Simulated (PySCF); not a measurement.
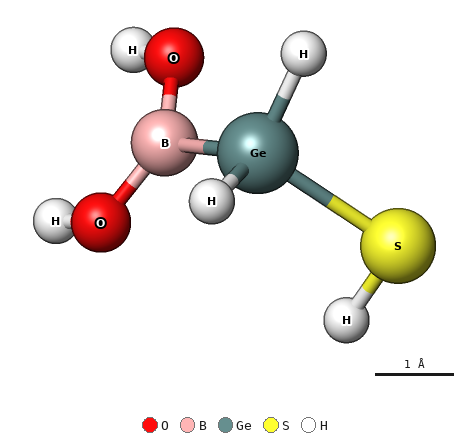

The structure as given in the input (ball-and-stick view, seen at a tilt). Sticks mark near contacts. Bond lengths as drawn: B–Ge 2.03 Å, B–O 1.34 Å, Ge–H 1.51 to 1.52 Å, Ge–S 2.22 Å, H–O 0.96 Å and H–S 1.33 Å.

GeBH5SO2: excited-state calculation

- system: GeBH5SO2, SMILES O[B](O)[GeH2][SH]
- method: TDDFT PBE0/def2-SVPD, vertical, gas phase, core orbitals frozen in the response (PySCF 2.14.0)

The geometry comes from this level: GFN2-xTB.

## Input
```
{"job": {"kind": "uv", "xc": "PBE0", "basis": "def2-SVPD", "nstates": 6, "ntriplets": 2}, "charge": 0, "multiplicity": 1}
O     -0.858479    -1.003669     1.208211
B     -0.833498    -0.198815     0.133733
O     -1.757134    -0.141741    -0.834290
Ge     0.778774     1.021580    -0.070271
S      2.495196    -0.062924    -0.979630
H     -1.599216    -1.601596     1.338610
H     -2.523834    -0.719639    -0.801635
H      1.330733     1.650954     1.195310
H      0.621853     2.194029    -1.002885
H      2.354489    -1.133526    -0.209679
```

The first line tells a small driver script what to run in PySCF; the rest is the geometry in Å.

Run as:
```bash
OMP_NUM_THREADS=1 python <driver script> task.json out
```

## What the program printed
```
coarse grid: 41632 points
cycle   1  E = -2652.3908320685  dE = -1.750e-02  |g| = 8.756e-01  |ddm| = 3.943e+00
cycle   2  E = -2652.2645592308  dE =  1.263e-01  |g| = 1.210e+00  |ddm| = 1.952e+00
cycle   3  E = -2652.5282395658  dE = -2.637e-01  |g| = 7.653e-02  |ddm| = 1.142e+00
cycle   4  E = -2652.5292839184  dE = -1.044e-03  |g| = 2.568e-02  |ddm| = 1.048e-01
cycle   5  E = -2652.5293809698  dE = -9.705e-05  |g| = 6.253e-03  |ddm| = 3.466e-02
cycle   6  E = -2652.5293883835  dE = -7.414e-06  |g| = 1.631e-03  |ddm| = 1.060e-02
final grid: 85272 points
cycle   7  E = -2652.5293681120  dE =  4.639e-07  |g| = 2.347e-03  |ddm| = 8.654e-03
cycle   8  E = -2652.5293666562  dE =  1.456e-06  |g| = 3.629e-03  |ddm| = 6.188e-03
cycle   9  E = -2652.5293693017  dE = -2.646e-06  |g| = 3.048e-04  |ddm| = 3.500e-03
cycle  10  E = -2652.5293693249  dE = -2.321e-08  |g| = 3.468e-05  |ddm| = 4.075e-04
cycle  11  E = -2652.5293693252  dE = -2.310e-10  |g| = 4.060e-06  |ddm| = 4.784e-05
```

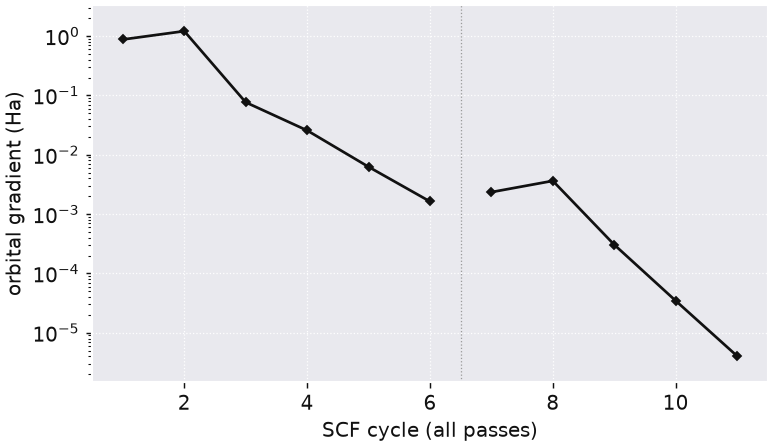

Convergence of the self-consistent field: orbital gradient against the SCF cycle. The dotted line marks the change from a coarse to the final integration grid. The first 6 cycles use a coarse grid, the final grid takes over at cycle 7, and the field converges after 11 cycles in all.

```
converged SCF energy = -2652.5293693252

Static polarisability (au): isotropic 76.429, principal 67.325 72.119 89.842

Singlet excitations
state   eV       nm        f      main configurations
  1   4.8994    253.1   0.01792   H->L 0.71, H->L+1 0.28
  2   5.3916    230.0   0.00489   H->L+1 0.68, H->L 0.25
  3   6.1568    201.4   0.02057   H->L+2 0.69, H->L+3 0.14
  4   6.6121    187.5   0.01128   H->L+3 0.61, H-1->L 0.13, H->L+4 0.11
  5   6.7142    184.7   0.13121   H-1->L 0.46, H->L+4 0.19, H-1->L+1 0.17
  6   6.7858    182.7   0.01799   H->L+4 0.61, H->L+2 0.12, H->L+3 0.09

Triplet excitations (Tamm-Dancoff, eV): 4.5160 5.2525
```

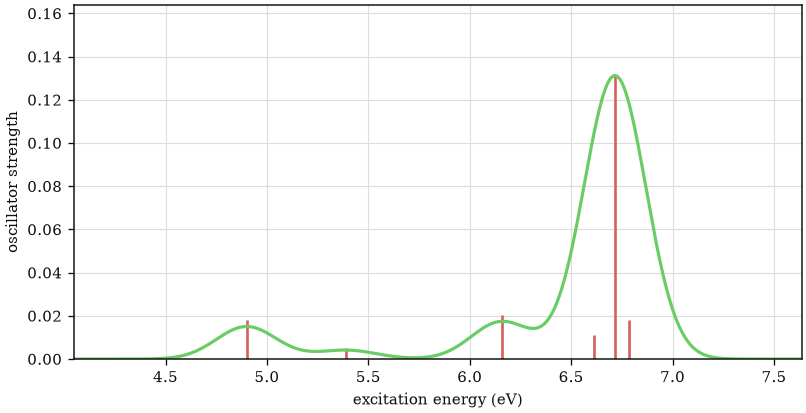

Computed excitations as sticks (degenerate states added up, dark ones marked on the axis), with a Gaussian envelope of 0.35 eV full width at half maximum, scaled to the tallest. Of the 6 states the lowest lies at 4.90 eV (f = 0.018); the strongest line is at 6.71 eV, or 185 nm (f = 0.131).

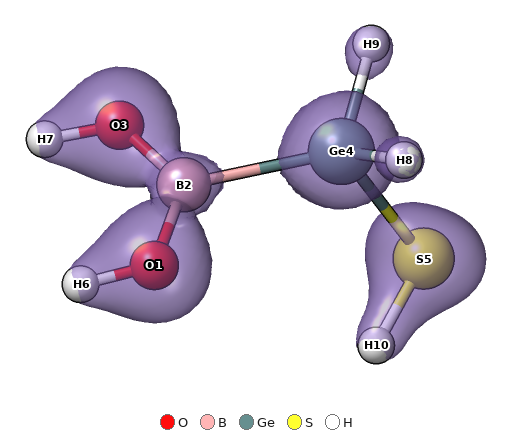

Isosurface of the electron density at 1 e/Å³ (purple), seen face on. At this value the surface falls into five separate pieces. It is pinched off along the Ge–B (2.03 Å) and Ge–S (2.22 Å) contacts. On the grid the lowest density along these lines, outside the cores, is 1.6 e/Å³ (B–O, 1.34 Å), 0.82 e/Å³ (Ge–B, 2.03 Å), 0.65 e/Å³ (Ge–S, 2.22 Å) and 2.4 e/Å³ (O–H, 0.96 Å).

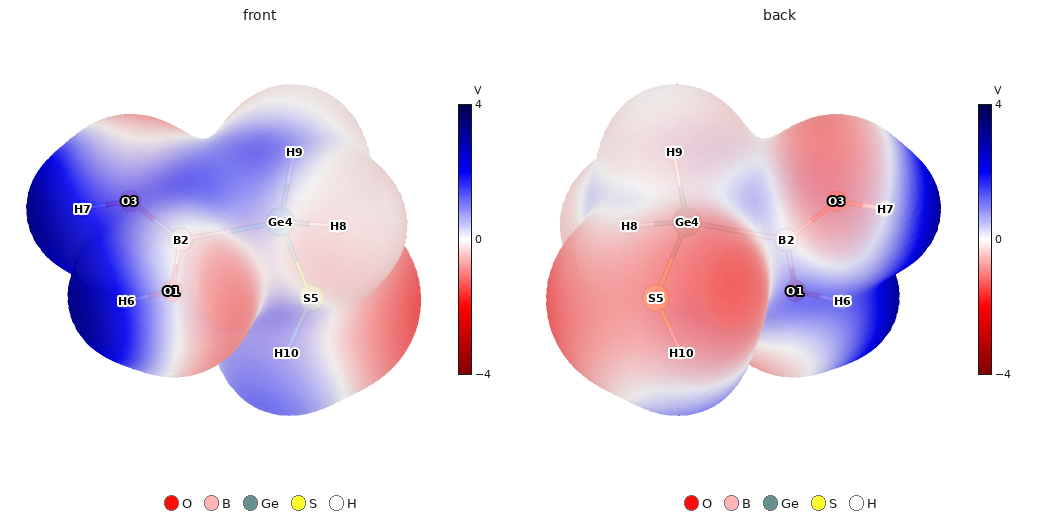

The molecular electrostatic potential painted on the density surface at 0.002 e/bohr³, seen at a tilt and from behind; the colour scale runs from red (negative) to blue (positive). Its dipole moment is 5.07 D.

## Summary

```tsv
quantity	value
outcome	converged
total energy	−2652.529369 hartree
HOMO	−6.81 eV
LUMO	−0.66 eV
dipole moment	5.07 D
mean polarisability	76.43 a.u.
lowest singlet excitation	4.90 eV
hardware	1 CPU thread, shared host
wall time	46 s
peak memory	0.71 GiB
```

Spin–orbit coupling is left out, which matters for the heavy atoms.

Hardware used: one thread of Intel Xeon Platinum 8259CL. The machine was shared with other jobs.
